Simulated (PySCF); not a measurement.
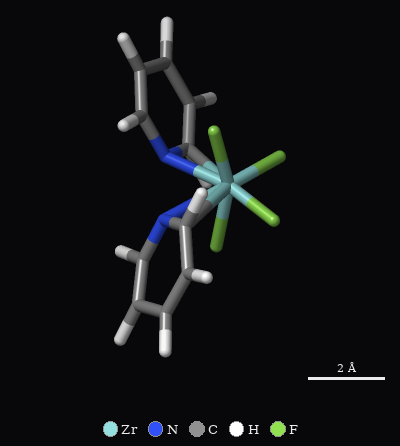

*The starting structure (stick view, seen at an oblique angle). Sticks mark near contacts.*

## Geometry relaxation, with input and output: C₁₀H₁₀F₄N₂Zr (part 1 of 2)

C₁₀H₁₀F₄N₂Zr (cis-Zr(py)2F4), computed with PBE0-D3(BJ)/def2-SVP geometry optimisation, gas phase (PySCF 2.14.0).

It belongs to a series of runs on one base structure; here: cis, py.

**The program's output**
```
step   0  E = -941.70231035  max force = 0.132587
step   1  E = -941.74747556  max force = 0.031411
step   2  E = -941.73726858  max force = 0.048769
step   3  E = -941.76657502  max force = 0.014972
step   4  E = -941.76989537  max force = 0.009403
step   5  E = -941.77529172  max force = 0.014420
step   6  E = -941.78191559  max force = 0.018224
step   7  E = -941.78242590  max force = 0.024618
step   8  E = -941.78858243  max force = 0.009855
step   9  E = -941.79021528  max force = 0.010502
step  10  E = -941.79155729  max force = 0.012226
step  11  E = -941.79225133  max force = 0.015206
step  12  E = -941.79359628  max force = 0.008681
step  13  E = -941.79418727  max force = 0.005902
step  14  E = -941.79501727  max force = 0.004510
step  15  E = -941.79525565  max force = 0.009764
step  16  E = -941.79469980  max force = 0.017842
step  17  E = -941.79618458  max force = 0.005473
step  18  E = -941.79639473  max force = 0.004477
step  19  E = -941.79656218  max force = 0.005611
step  20  E = -941.79663380  max force = 0.002641
step  21  E = -941.79681214  max force = 0.001458
step  22  E = -941.79693356  max force = 0.001100
step  23  E = -941.79711909  max force = 0.002035
step  24  E = -941.79727445  max force = 0.001053
step  25  E = -941.79731129  max force = 0.001633
step  26  E = -941.79735450  max force = 0.000889
step  27  E = -941.79735146  max force = 0.000563
step  28  E = -941.79735303  max force = 0.000351
optimisation converged
```

**Trajectory as extended XYZ (Å, eV, eV/Å), 18 of the 29 frames kept, from step=0 to step=28**
```
27
Properties=species:S:1:pos:R:3:forces:R:3 step=0 energy=-25625.02508
Zr   -0.9140   -0.0890   -0.9603   -1.8191   3.8470  -1.4077
N    -0.8054   -0.3311    1.3449    0.2536   0.0140  -0.1462
C    -0.6852    0.8114    2.0064    6.8179   1.9468  -1.7958
C    -1.4524    1.2958    2.9381   -6.1579   0.1207   3.3639
C    -2.7150    0.5314    3.1343    1.5868   2.7232   1.5552
C    -2.8822   -0.6294    2.4761   -0.2729  -1.8264  -0.5539
C    -1.8582   -1.0468    1.5881   -1.9410  -0.6219   1.1444
H     0.3401    1.3770    1.8150   -2.1432  -1.0884   0.0287
H    -1.3863    2.2338    3.5285    0.6092  -0.5416  -0.6404
H    -3.4683    0.8920    3.8871    0.6303  -0.2597  -0.7655
H    -3.7750   -1.2615    2.6580    0.5023   0.2755  -0.2984
H    -1.9485   -1.9752    1.0603   -0.0960  -0.7160  -0.4439
F    -0.8929    0.2058   -2.8759    0.2453  -0.1803  -0.0614
N     1.2930    0.3188   -0.7705    2.5024  -1.6641  -0.9710
C     2.0329   -0.8394   -0.5989   -1.4785   2.2707   1.0168
C     2.9935   -1.2230   -1.4780    0.7285  -0.7738  -1.0935
C     3.2264   -0.5019   -2.6643    0.3711  -0.9602   0.0723
C     2.4846    0.6580   -2.8343    2.3521   0.2809  -3.2421
C     1.5792    1.0032   -1.8863   -1.7693   2.5840   0.9966
H     1.7598   -1.3237    0.3344    0.2205  -0.6203  -0.0242
H     3.4866   -2.1763   -1.3352    0.3229  -0.2148   0.2230
H     3.9603   -0.9351   -3.4189   -0.9182   0.8503   0.8474
H     2.6864    1.2773   -3.7983   -0.7095  -0.8411   1.8647
H     1.0032    1.9595   -2.0131    0.2887  -0.8764   0.1424
F    -2.8005   -0.2493   -0.7943   -0.9951  -0.2436   0.1724
F    -0.9484    1.8535   -0.4726    0.1223  -0.4359  -0.0682
F    -0.4663   -1.8815   -0.8497    0.7469  -3.0487   0.0844
27
Properties=species:S:1:pos:R:3:forces:R:3 step=2 energy=-25625.97634
Zr   -1.0704   -0.0715   -1.0803   -0.5844  -1.1419  -0.0295
N    -0.9616   -0.2869    1.4085   -0.3948   1.3485   0.5696
C    -0.7531    0.8702    2.1147   -0.9916  -1.0460   0.0075
C    -1.5677    1.3814    3.1434    1.2543  -2.1227  -2.4085
C    -2.6315    0.5387    3.3190   -2.5078  -0.0758   1.6279
C    -2.9535   -0.6591    2.6689    1.7155   0.6703  -0.5173
C    -2.0336   -1.0397    1.6955   -0.1766  -0.5317   0.2404
H     0.0760    1.4034    1.7834    1.8112   1.1369  -0.7347
H    -1.3890    2.3190    3.6560    0.0004   0.0709   0.1306
H    -3.3371    0.8818    4.0515   -0.7668   0.0651   0.6738
H    -3.8320   -1.2608    2.8642   -0.2510   0.0583   0.2395
H    -2.1592   -1.9787    1.1255    0.1350   0.4040   0.0278
F    -1.0014    0.1984   -2.9816    0.1785  -0.0940   0.1365
N     1.3925    0.2472   -0.9167   -0.9506  -0.2190   0.0278
C     2.0958   -0.8702   -0.6793    0.4946   0.9013  -1.3645
C     3.1044   -1.2037   -1.5838    1.1862  -1.8846   0.7014
C     3.4443   -0.5035   -2.7402   -1.9435   0.8232   1.6609
C     2.6728    0.6379   -2.9051   -0.4930   0.2155   0.7580
C     1.6704    1.0086   -1.9868    1.2814  -1.2472   0.0865
H     1.8472   -1.4859    0.1937   -0.0382   0.1323  -0.2104
H     3.6769   -2.1084   -1.3575   -0.0202  -0.0871   0.0288
H     4.2137   -0.7977   -3.4241    0.5106  -0.2948  -0.4120
H     2.8217    1.2678   -3.7321    0.2457   1.0531  -1.3741
H     1.0902    1.9124   -2.0983   -0.3294   0.3300  -0.1489
F    -3.0060   -0.2063   -0.8969    0.7115  -0.0204   0.0735
F    -0.9467    1.8056   -0.6164    0.0758   0.1988   0.1029
F    -0.6157   -2.0457   -1.0048   -0.1526   1.3571   0.1065
27
Properties=species:S:1:pos:R:3:forces:R:3 step=3 energy=-25626.77381
Zr   -1.0624   -0.0573   -1.0829   -0.1739  -0.1161   0.0217
N    -0.9534   -0.2641    1.3858   -0.3272   0.7699   0.1445
C    -0.7625    0.8746    2.0865    0.2554  -0.0803  -0.3384
C    -1.5958    1.3080    3.1149    0.0530  -0.3482  -0.2129
C    -2.7151    0.5282    3.4158    0.1563   0.0359  -0.2684
C    -2.9160   -0.6449    2.6910   -0.0671  -0.2420   0.1653
C    -2.0082   -1.0183    1.7017   -0.0869  -0.1278   0.3893
H     0.0861    1.4756    1.7452   -0.0568   0.0402   0.1074
H    -1.3907    2.2489    3.6292    0.0212  -0.0435  -0.0046
H    -3.4284    0.8537    4.1778    0.0059  -0.0830  -0.0017
H    -3.7799   -1.2830    2.8745   -0.0636  -0.0162   0.0633
H    -2.1307   -1.9464    1.1311   -0.0501   0.1146  -0.0046
F    -0.9927    0.2019   -2.9772    0.1649  -0.0673  -0.2087
N     1.3792    0.2435   -0.9536   -0.2850  -0.3963  -0.3783
C     2.0844   -0.8756   -0.7306    0.0969   0.1589  -0.0391
C     3.1235   -1.2724   -1.5619    0.1542  -0.0082   0.0477
C     3.4154   -0.5027   -2.6888   -0.0592  -0.0172   0.0542
C     2.6799    0.6536   -2.9240   -0.1000   0.2916   0.1797
C     1.6781    1.0047   -2.0160    0.4648  -0.1156  -0.0164
H     1.7858   -1.4712    0.1362   -0.0302  -0.0091  -0.0499
H     3.6886   -2.1786   -1.3335   -0.0387   0.0031  -0.0291
H     4.2076   -0.8026   -3.3787    0.0042  -0.0292   0.0036
H     2.8669    1.2906   -3.7927    0.0171  -0.0641   0.0581
H     1.0885    1.9163   -2.1356   -0.1113  -0.0222  -0.0432
F    -2.9641   -0.1921   -0.8767   -0.1096  -0.0987   0.1099
F    -0.9450    1.8298   -0.6313    0.1350   0.2137   0.1377
F    -0.5919   -1.9659   -0.9856    0.0310   0.2573   0.1130
27
Properties=species:S:1:pos:R:3:forces:R:3 step=5 energy=-25627.01101
Zr   -1.1787   -0.0472   -1.1629   -0.0003   0.7415  -0.0855
N    -1.0871   -0.1657    1.3131   -0.5258  -0.0669  -0.4305
C    -0.8390    0.9553    1.9827   -0.0618  -0.0131   0.3572
C    -1.5647    1.2889    3.1189    0.1555   0.4995   0.2760
C    -2.6202    0.4879    3.5394    0.0206  -0.1087   0.0041
C    -2.8863   -0.6791    2.8284    0.0811   0.0843   0.2222
C    -2.0746   -0.9664    1.7450    0.2148  -0.3689  -0.3426
H    -0.0567    1.6072    1.5920    0.0069   0.0233  -0.0659
H    -1.3040    2.2041    3.6529   -0.0684   0.0347   0.0407
H    -3.2241    0.7571    4.4106    0.0473   0.0532  -0.0399
H    -3.7025   -1.3482    3.1088    0.0604  -0.0130  -0.0441
H    -2.2162   -1.8771    1.1597   -0.0784  -0.0515  -0.0565
F    -1.0663    0.1461   -3.0800    0.0743  -0.0822   0.1924
N     1.2939    0.1467   -1.0825   -0.1194  -0.3547  -0.5691
C     2.0126   -0.9532   -0.8432    0.1012  -0.1778   0.2372
C     3.1627   -1.2772   -1.5547   -0.1069   0.1020  -0.0180
C     3.5394   -0.4492   -2.6078    0.1564  -0.0156  -0.1407
C     2.7864    0.6899   -2.8813    0.1836  -0.0604   0.1668
C     1.6917    0.9561   -2.0742   -0.2674   0.4130   0.1279
H     1.6304   -1.6168   -0.0648   -0.0252  -0.0093   0.0197
H     3.7206   -2.1816   -1.3120    0.0156  -0.0272   0.0154
H     4.4112   -0.6953   -3.2216   -0.0277   0.0067   0.0310
H     3.0397    1.3626   -3.7006    0.0132   0.0265  -0.0124
H     1.0748    1.8490   -2.2231    0.0006  -0.0678  -0.0364
F    -3.0824   -0.1835   -0.9159    0.0542  -0.0100   0.0464
F    -0.9218    1.8568   -0.7281    0.0264  -0.2862  -0.0304
F    -0.6915   -1.9130   -0.9781    0.0692  -0.2713   0.1349
27
Properties=species:S:1:pos:R:3:forces:R:3 step=7 energy=-25627.20514
Zr   -1.4139   -0.0047   -1.3431    0.5852  -0.2565   0.6380
N    -1.3893    0.0930    1.1399   -0.3412  -0.1208   0.1381
C    -1.0777    1.1934    1.8146   -0.2922   0.1388   0.8321
C    -1.4940    1.3606    3.1479    0.2064   0.4205   0.0435
C    -2.2927    0.4169    3.7919    0.1677  -0.2479  -0.7997
C    -2.6345   -0.7225    3.0469    0.1415   0.4856   0.7366
C    -2.1301   -0.8355    1.7716    0.0763  -0.5444  -1.1163
H    -0.5294    1.9822    1.2847   -0.0494  -0.2262   0.0170
H    -1.1998    2.2722    3.6690    0.0228   0.0759   0.0336
H    -2.6438    0.5543    4.8181    0.0383   0.0624  -0.0582
H    -3.2743   -1.5005    3.4616    0.0104  -0.1045  -0.0288
H    -2.3464   -1.7167    1.1594   -0.0329  -0.0285   0.0738
F    -1.2301    0.0546   -3.2525   -0.0691  -0.0049  -0.1319
N     1.0987   -0.1463   -1.4096    0.2374  -0.0762  -0.3493
C     1.8177   -1.2372   -1.1341    0.5249   0.5066  -0.4799
C     3.1421   -1.3281   -1.5827    0.4224  -1.0006   0.2975
C     3.7638   -0.3627   -2.3742   -1.0518   0.1570   0.3021
C     2.9680    0.7462   -2.6770    0.7880  -0.2125  -0.0742
C     1.6966    0.8002   -2.1501   -1.2659   0.6765   0.0879
H     1.3226   -2.0499   -0.5961   -0.0033   0.1017   0.0264
H     3.6932   -2.2323   -1.3210    0.0648  -0.0925   0.0371
H     4.7868   -0.4758   -2.7439   -0.0871  -0.0302   0.0619
H     3.3327    1.5542   -3.3127   -0.0514   0.0730   0.0346
H     1.0481    1.6591   -2.3497    0.1318   0.0915  -0.0410
F    -3.3113   -0.0979   -1.0266    0.0236   0.0994  -0.1310
F    -0.8990    1.8212   -0.9119   -0.0084   0.2264  -0.1887
F    -0.9566   -1.8435   -0.9001   -0.1885  -0.1695   0.0388
27
Properties=species:S:1:pos:R:3:forces:R:3 step=8 energy=-25627.37267
Zr   -1.4067   -0.0006   -1.3492    0.5068  -0.1289   0.4729
N    -1.3466    0.0800    1.1298   -0.1555   0.0488  -0.1615
C    -1.0412    1.1826    1.8175   -0.1357   0.0317   0.3275
C    -1.4572    1.3796    3.1392    0.0417  -0.0887  -0.2758
C    -2.2603    0.4122    3.7345   -0.0199  -0.1937  -0.2006
C    -2.5871   -0.7331    2.9985    0.1029   0.1411   0.4013
C    -2.0808   -0.8736    1.7177   -0.0504   0.0160  -0.1787
H    -0.4803    1.9473    1.2791    0.0429   0.0042  -0.0937
H    -1.1829    2.2929    3.6695    0.0286   0.0059  -0.0205
H    -2.6322    0.5485    4.7531   -0.0193  -0.0192  -0.0153
H    -3.2245   -1.5126    3.4156   -0.0041  -0.0444   0.0468
H    -2.2957   -1.7588    1.1103    0.0522   0.0590   0.0124
F    -1.2520    0.0656   -3.2686    0.0009  -0.0601   0.0798
N     1.0950   -0.1199   -1.3713   -0.1660  -0.0468  -0.1494
C     1.8130   -1.2124   -1.0877    0.0735   0.1557  -0.1516
C     3.1269   -1.3655   -1.5338   -0.0807  -0.0602   0.0305
C     3.6924   -0.3802   -2.3423   -0.2885   0.0779   0.0808
C     2.9230    0.7473   -2.6459    0.4860  -0.2019   0.0788
C     1.6517    0.8462   -2.1105   -0.3500   0.1048  -0.0852
H     1.2978   -1.9918   -0.5208   -0.0233   0.0353   0.0018
H     3.6794   -2.2708   -1.2749    0.0120   0.0112   0.0054
H     4.7071   -0.4971   -2.7321   -0.0326   0.0289  -0.0119
H     3.3035    1.5409   -3.2877    0.0495   0.0669  -0.0140
H     1.0165    1.7145   -2.3129    0.0365  -0.0189   0.0614
F    -3.3108   -0.0854   -1.0674    0.0873   0.1035  -0.0449
F    -0.9088    1.8497   -0.9600   -0.0726   0.0129  -0.1155
F    -0.9916   -1.8513   -0.8794   -0.1220  -0.0409  -0.0809
27
Properties=species:S:1:pos:R:3:forces:R:3 step=10 energy=-25627.45362
Zr   -1.4414    0.0218   -1.3886    0.1498  -0.1919   0.2814
N    -1.4098    0.1545    1.0507    0.0190   0.0227   0.0450
C    -1.1263    1.2655    1.7370    0.0682   0.1414  -0.1690
C    -1.4324    1.4001    3.0838   -0.0341  -0.0202   0.0532
C    -2.0857    0.3506    3.7291   -0.0108   0.1086   0.2146
C    -2.3839   -0.8073    3.0223    0.2779   0.1166  -0.2627
C    -1.9959   -0.8599    1.6833   -0.4305  -0.4226   0.1628
H    -0.6644    2.0632    1.1489   -0.0178   0.0350   0.0656
H    -1.1845    2.3217    3.6130    0.0044  -0.0013  -0.0136
H    -2.3638    0.4445    4.7813   -0.0042   0.0010   0.0318
H    -2.8937   -1.6548    3.4850    0.0261   0.0316  -0.0339
H    -2.1982   -1.7414    1.0720    0.0487  -0.0561  -0.0231
F    -1.2844    0.0376   -3.3057    0.0145  -0.0588  -0.0541
N     0.9950   -0.1555   -1.4423    0.2201   0.2037   0.0595
C     1.7031   -1.2537   -1.1750   -0.3984  -0.6227   0.2646
C     3.0389   -1.4176   -1.5183   -0.1081   0.2633  -0.0934
C     3.6559   -0.3796   -2.2119    0.1723  -0.0531  -0.0153
C     2.9331    0.7759   -2.4894   -0.0934   0.0490   0.2647
C     1.6146    0.8583   -2.0434    0.1752   0.2876  -0.6287
H     1.1262   -2.0433   -0.6880    0.0460  -0.0989   0.0158
H     3.5691   -2.3401   -1.2750   -0.0532   0.0126   0.0155
H     4.6954   -0.4764   -2.5331    0.0266   0.0249  -0.0328
H     3.3828    1.6117   -3.0276   -0.0199   0.0167   0.0129
H     1.0034    1.7430   -2.2345    0.0145   0.0687   0.0631
F    -3.3454   -0.0066   -1.1342   -0.0823   0.0880  -0.0168
F    -0.9382    1.8832   -1.0576   -0.0103   0.0713  -0.0479
F    -1.1221   -1.8410   -0.8614   -0.0005  -0.0172  -0.1594
27
Properties=species:S:1:pos:R:3:forces:R:3 step=12 energy=-25627.50910
Zr   -1.4761    0.0114   -1.4184   -0.1850  -0.0839  -0.0801
N    -1.4407    0.1673    1.0161    0.2881   0.1925  -0.2978
C    -1.1854    1.3109    1.6686   -0.1927  -0.2901  -0.0742
C    -1.4207    1.4202    3.0304   -0.0444  -0.0163   0.2758
C    -1.9495    0.3246    3.7246    0.0552   0.2251  -0.0319
C    -2.2046   -0.8556    3.0348    0.2011   0.1282   0.0027
C    -1.9048   -0.8899    1.6775   -0.3378  -0.2342   0.0575
H    -0.8215    2.1380    1.0508   -0.0144  -0.0569   0.0545
H    -1.2074    2.3621    3.5392   -0.0149  -0.0171   0.0335
H    -2.1666    0.4033    4.7935    0.0199   0.0041  -0.0238
H    -2.6144   -1.7389    3.5268   -0.0026   0.0134   0.0179
H    -2.0793   -1.7828    1.0726    0.0537  -0.0426   0.0021
F    -1.3368    0.0031   -3.3399    0.0232  -0.0410   0.0572
N     0.9341   -0.1667   -1.4790    0.0127  -0.1039   0.2925
C     1.5978   -1.3087   -1.2491    0.0118   0.1739  -0.2117
C     2.9515   -1.4292   -1.5390    0.1409  -0.0411   0.0021
C     3.6317   -0.3462   -2.1010   -0.1009  -0.0734   0.0222
C     2.9341    0.8370   -2.3253    0.0159  -0.0415   0.2170
C     1.5907    0.8874   -1.9624    0.1466   0.2404  -0.4464
H     0.9970   -2.1349   -0.8606    0.0066   0.0183   0.0001
H     3.4653   -2.3715   -1.3418   -0.0037  -0.0178  -0.0014
H     4.6897   -0.4294   -2.3660   -0.0377  -0.0125   0.0257
H     3.4179    1.7174   -2.7549   -0.0306  -0.0428   0.0162
H     0.9977    1.7942   -2.1099   -0.0134  -0.0238   0.0695
F    -3.3886    0.0215   -1.1904    0.0296   0.0719   0.0318
F    -0.9662    1.8864   -1.1326   -0.0503   0.0127   0.0111
F    -1.1975   -1.8768   -0.9440    0.0232   0.0586  -0.0221
27
Properties=species:S:1:pos:R:3:forces:R:3 step=13 energy=-25627.52518
Zr   -1.4959    0.0099   -1.4248   -0.1791   0.0384  -0.0400
N    -1.4474    0.1505    1.0122    0.1413  -0.0310   0.2272
C    -1.2096    1.2875    1.6787   -0.1055   0.0185  -0.1397
C    -1.4324    1.4183    3.0452    0.0108  -0.0129  -0.0734
C    -1.9473    0.3300    3.7420   -0.0283  -0.0626   0.0188
C    -2.1890   -0.8559    3.0513    0.1508  -0.0075   0.0558
C    -1.8943   -0.9108    1.6943   -0.2491  -0.0445  -0.0980
H    -0.8659    2.1198    1.0650    0.0623   0.0867  -0.0654
H    -1.2244    2.3680    3.5408   -0.0007  -0.0050  -0.0040
H    -2.1625    0.4069    4.8106   -0.0018  -0.0151   0.0021
H    -2.5890   -1.7374    3.5544    0.0000  -0.0062   0.0097
H    -2.0545   -1.8159    1.1013    0.0375  -0.0008   0.0364
F    -1.3634   -0.0027   -3.3446    0.0381  -0.0362   0.0295
N     0.9359   -0.1570   -1.4893    0.3035   0.0000   0.0909
C     1.6105   -1.2966   -1.2891   -0.1645  -0.1600  -0.0406
C     2.9672   -1.4294   -1.5680   -0.0241   0.1085  -0.0198
C     3.6489   -0.3385   -2.1054   -0.0679  -0.0371   0.0018
C     2.9487    0.8473   -2.3138    0.0792  -0.0480   0.1579
C     1.6058    0.8991   -1.9615   -0.1214   0.2162  -0.2504
H     1.0112   -2.1339   -0.9241   -0.0211  -0.0018   0.0371
H     3.4702   -2.3802   -1.3833   -0.0203   0.0023  -0.0050
H     4.7077   -0.4160   -2.3650   -0.0039   0.0072   0.0092
H     3.4327    1.7314   -2.7298    0.0161   0.0207  -0.0068
H     1.0172    1.8111   -2.0904   -0.0097   0.0133   0.0306
F    -3.4086    0.0270   -1.1924    0.0945   0.0348   0.0272
F    -1.0251    1.8965   -1.1321    0.0459  -0.0878  -0.0064
F    -1.1991   -1.8746   -0.9615    0.0175   0.0096   0.0151
27
Properties=species:S:1:pos:R:3:forces:R:3 step=15 energy=-25627.55425
Zr   -1.6551    0.0078   -1.5309   -0.1948  -0.0017  -0.4040
N    -1.4871    0.1212    0.8874    0.1670  -0.0385   0.0317
C    -1.3428    1.2987    1.4997   -0.0700   0.1710   0.2043
C    -1.3535    1.4096    2.8893    0.0113   0.1026  -0.0816
C    -1.5301    0.2648    3.6611   -0.0116  -0.1008  -0.0610
C    -1.6724   -0.9644    3.0167    0.1022   0.2636   0.0565
C    -1.6249   -0.9833    1.6297   -0.1599  -0.3445  -0.1321
H    -1.2313    2.1652    0.8379    0.0129  -0.0746   0.0794
H    -1.2327    2.3897    3.3530   -0.0022   0.0171   0.0033
H    -1.5561    0.3256    4.7513    0.0010   0.0246   0.0184
H    -1.8099   -1.8912    3.5761    0.0102  -0.0025  -0.0281
H    -1.7120   -1.9159    1.0655   -0.0109   0.0218  -0.0183
F    -1.5765   -0.1089   -3.4474    0.1241  -0.0105  -0.0019
N     0.7760   -0.1061   -1.5412   -0.2982  -0.1317   0.0949
C     1.3621   -1.3019   -1.4619    0.5021   0.1355  -0.0881
C     2.7455   -1.4215   -1.5740    0.0252  -0.1594  -0.0035
C     3.5219   -0.2814   -1.7831   -0.0243   0.0055   0.0054
C     2.8963    0.9630   -1.8657    0.0546  -0.4473   0.0597
C     1.5172    0.9877   -1.7297   -0.2495   0.4993   0.0177
H     0.6932   -2.1532   -1.3124    0.0456  -0.0088   0.0079
H     3.2026   -2.4098   -1.5035    0.0490  -0.0016  -0.0063
H     4.6070   -0.3630   -1.8792    0.0216  -0.0276  -0.0021
H     3.4560    1.8857   -2.0259   -0.0118  -0.0115   0.0042
H     0.9488    1.9212   -1.7553    0.0215   0.0079  -0.0528
F    -3.5618    0.1148   -1.3352   -0.0589   0.0483   0.1733
F    -1.1331    1.8916   -1.3168   -0.1117   0.0649   0.0921
F    -1.4000   -1.8916   -1.0853    0.0555  -0.0009   0.0311
```

Time and hardware: the PBE0-D3(BJ)/def2-SVP geometry optimisation behind this (27 atoms in its input) took 13 min (wall time) on 2 threads of AMD EPYC 9R45, with a peak memory of 2.9 GiB. The host was shared with other jobs.
